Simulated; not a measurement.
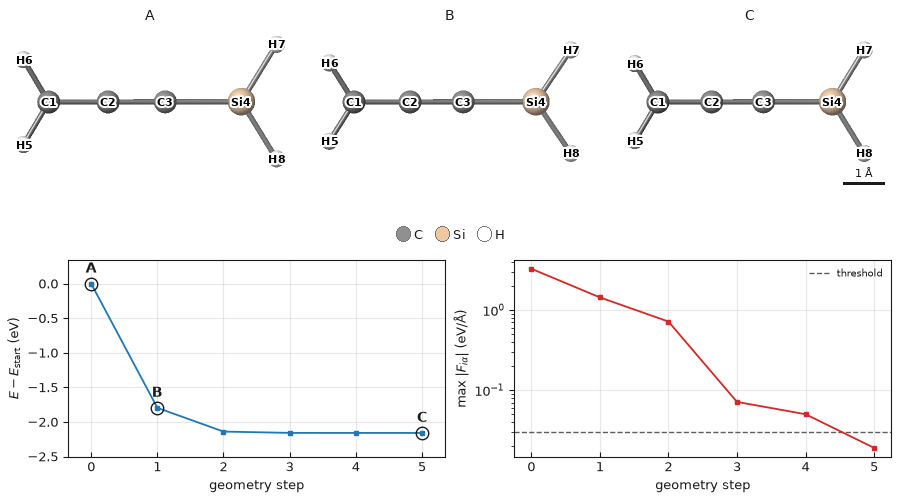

Frames of a relaxation of C$_{3}$H$_{4}$Si, marked on the history of the run. Style: ball-and-stick. Shown face on.



Level of theory: RKS PBE-D4/def2-SVP.

The input:
```yaml
crystal:
  periodic: [false, false, false]
  atoms:
    - {symbol: C, position_ang: [-0.299684, 2.375753, -0.110926]}
    - {symbol: C, position_ang: [-0.115632, 0.916648, -0.042809]}
    - {symbol: C, position_ang: [0.061373, -0.487218, 0.022736]}
    - {symbol: Si, position_ang: [0.297365, -2.357362, 0.110064]}
    - {symbol: H, position_ang: [-1.410843, 2.863685, -0.140822]}
    - {symbol: H, position_ang: [0.655478, 3.124443, -0.138760]}
    - {symbol: H, position_ang: [1.799310, -3.042082, 0.151597]}
    - {symbol: H, position_ang: [-0.987367, -3.393868, 0.148921]}
basis:
  gaussian: {orbitals: def2-SVP}
hamiltonian: {xc: pbe, dispersion: d4}
relax: {f_tol: 0.03, max_steps: 250}
```

Run as
```bash
dft run in.yaml --threads 2 --pin off --events-out ev --progress --plain --max-ram 4352MiB
```

Q: Describe the path.

A: Over 5 geometry steps the energy falls by 2.159 eV. The largest force component goes from 3.3 to 0.019 eV/Å. The largest moves after the best rigid fit, 0.33 Å, are those of H7 and H8. By element the largest moves are H 0.33 Å, C 0.23 Å, Si 0.22 Å. Among the contacts that change: C3–Si4 1.887 → 1.711 Å, Si4–H7 1.651 → 1.493 Å, C1–C2 1.472 → 1.333 Å, C2–C3 1.416 → 1.281 Å. Cost: 7 s on 2 threads of Arm Neoverse V1, on a shared host. From step 0 to 1: H atoms move most (0.19 Å), energy −1.796 eV. From step 1 to 5: H atoms move most (0.17 Å), energy −0.363 eV.

| step | E − E(0), eV | largest force component, eV/Å |
| --- | --- | --- |
| 0 | 0.0000 | 3.2811 |
| 1 | -1.7961 | 1.4394 |
| 2 | -2.1390 | 0.7191 |
| 3 | -2.1582 | 0.0715 |
| 4 | -2.1587 | 0.0502 |
| 5 | -2.1589 | 0.0191 |
